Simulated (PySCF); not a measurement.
Input file:

```
{"job": {"xc": "PBE0", "basis": {"default": "pcSseg-1", "Ru": "x2c-TZVPall-2c"}, "rel": "so", "kind": "hnmr"}, "charge": 0, "multiplicity": 1}
Ru     0.000040     0.000090     0.000170
O      0.009950    -0.016970     1.603950
O      1.508730     0.009700    -0.544120
O     -0.763100     1.312900    -0.516050
O     -0.755630    -1.305720    -0.543950
```

Command:

```sh
OMP_NUM_THREADS=1 python heavy_run.py task.json out
```

Geometry: GFN2-xTB.

These are results of PySCF, PBE0/pcSseg-1 Ru:x2c-TZVPall-2c, SCF density, gas phase, X2C, not measurements.

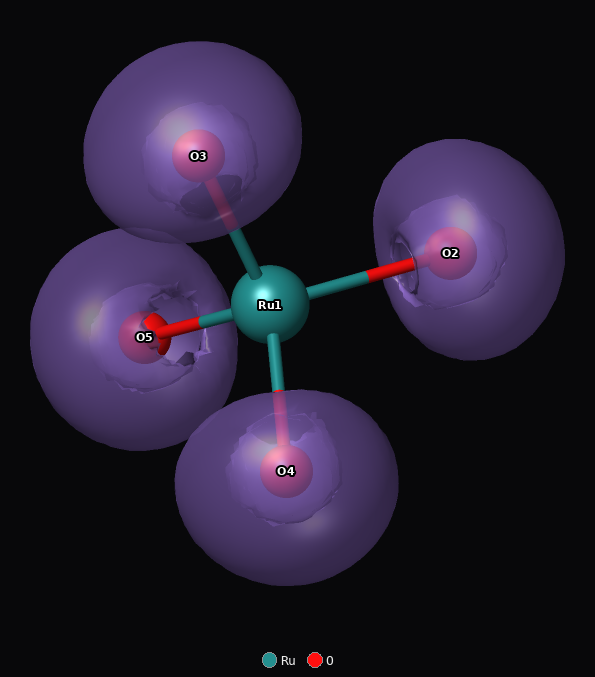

O4Ru (RuO4). Isosurface of the ELF at 0.75 (purple), seen at a tilt. Core shells and regions of very low density are left out.

### Identify the bonds, lone pairs and shells in this picture.

At this value the surface marks out four regions wrapped around O (the valence shell of each).

Values along the shortest contacts:
Ru–O (1.60 Å): the ELF peaks at about 0.75 in the valence shell of O, 0.5 Å from its nucleus, and drops to about 0.40 between the two atoms.

The PBE0/pcSseg-1 Ru:x2c-TZVPall-2c NMR shielding run behind this (5 atoms in its input) needed 82 s on one thread of Arm Neoverse V2, with a peak memory of 0.96 GiB. The host was shared with other jobs.
